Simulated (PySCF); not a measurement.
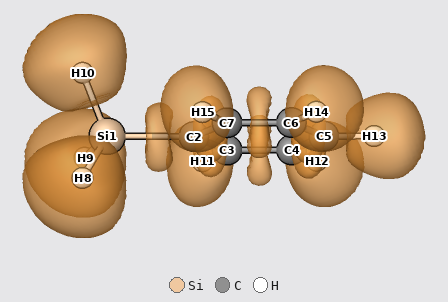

*C6H8Si (phenylsilane). Isosurface of the ELF at 0.8 (orange), seen from one side. Core shells and regions of very low density are left out.*

Geometry: PBE0-D3(BJ)/def2-TZVP.

Method: PBE0/pcSseg-2, SCF density, gas phase, non-relativistic in PySCF.

Input file:

```
{"job": {"kind": "nmr", "xc": "PBE0", "basis": "pcSseg-2"}, "charge": 0, "multiplicity": 1}
Si     2.316992    -0.065275     0.831673
C      0.561364    -0.018193     0.196769
C     -0.143681    -1.197030    -0.048402
C     -1.451737    -1.164360    -0.510238
C     -2.076858     0.051981    -0.736504
C     -1.390262     1.234927    -0.499603
C     -0.084521     1.197977    -0.037650
H      3.219204     0.722269    -0.051086
H      2.782098    -1.476573     0.875284
H      2.404987     0.514338     2.199503
H      0.334850    -2.155954     0.122627
H     -1.983104    -2.090958    -0.695464
H     -3.098342     0.079834    -1.098435
H     -1.874833     2.188380    -0.676693
H      0.438224     2.132950     0.140602
```

Launched as:

```sh
OMP_NUM_THREADS=1 python probes_run.py task.json out
```

### Identify the bonds, lone pairs and shells in this picture.

The surface consists of six regions between bonded C–C atoms (shared pairs), one region between bonded C–Si atoms (shared pairs) and eight regions around hydrogen nuclei.

Values along some short contacts:
C–C (1.39 Å): the ELF peaks at about 0.95 between the atoms; localised, covalent bonding. C–Si (1.87 Å): the ELF peaks at about 0.95 between the atoms (localised, covalent bonding).

Time and hardware: the PBE0/pcSseg-2 NMR shielding run behind this (15 atoms in its input) took 78 s of wall time on one thread of Arm Neoverse V1, with a peak memory of 1.7 GiB. The host was shared, so the time is rough.
